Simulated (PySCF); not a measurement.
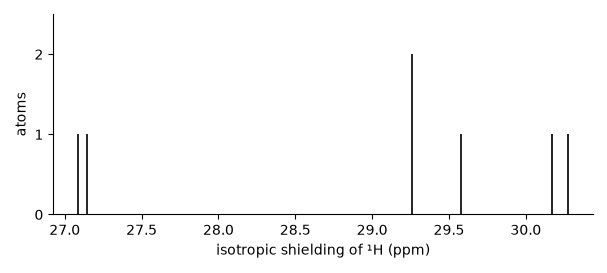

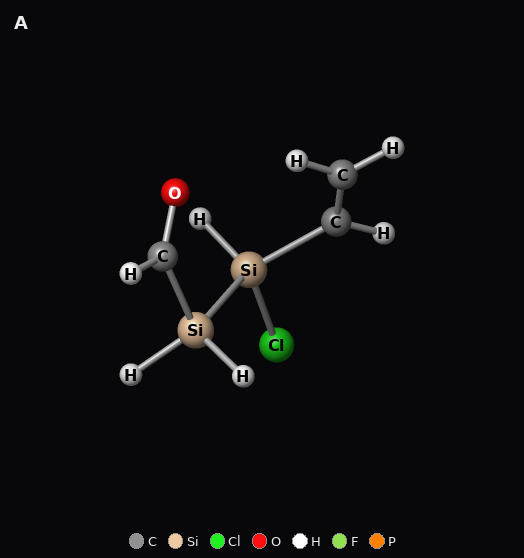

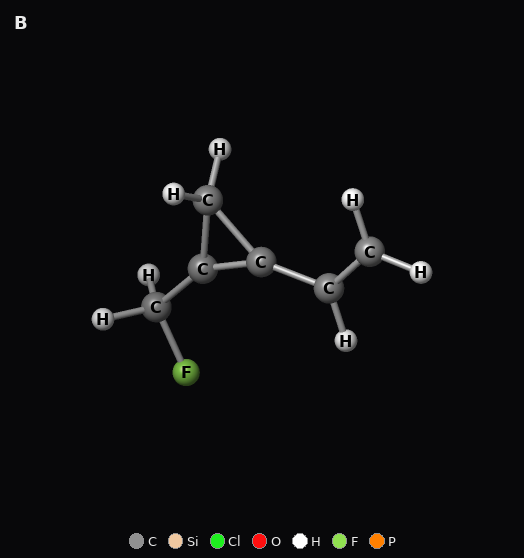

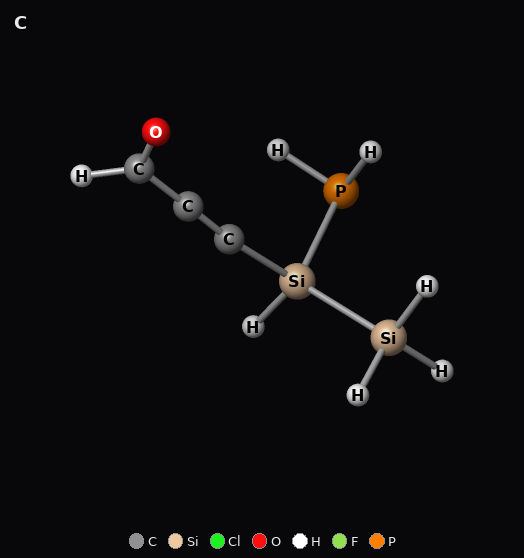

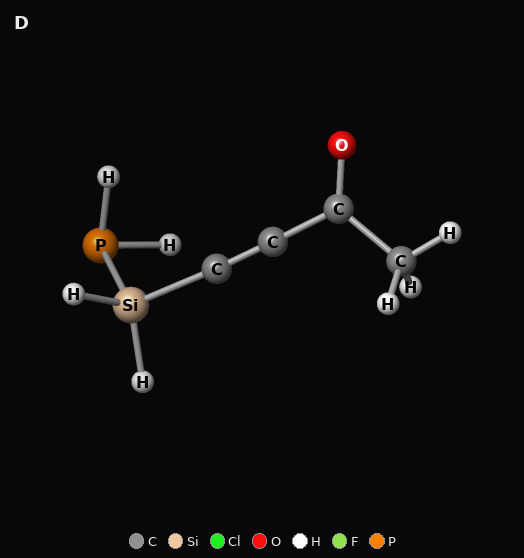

The sticks are computed shieldings of one of the molecules, for one fixed geometry (GFN2-xTB) with near-equal lines merged to their mean. Low shielding means a high chemical shift. Method: GIAO PBE0/pcSseg-1 NMR shielding, non-relativistic, gas phase (PySCF 2.14.0).

**Match the spectrum to a structure.**

D, `CC(=O)C#C[SiH2]P`. Its 7 H atoms give lines at 27.08, 27.14, 29.26 (2 atoms), 29.58, 30.17, 30.28 ppm.

The geometry is semi-empirical. Around P, Si such bond lengths and angles can be off by a tenth of an ångström or more and by several degrees, and values that hang on the shape move with them.

Time and hardware: 4 timed runs behind this (PBE0/pcSseg-1 NMR shielding; inputs of 14 atoms) took 41 to 47 s of wall time each, on one thread of Arm Neoverse N1. The hosts were shared, so the times are rough.
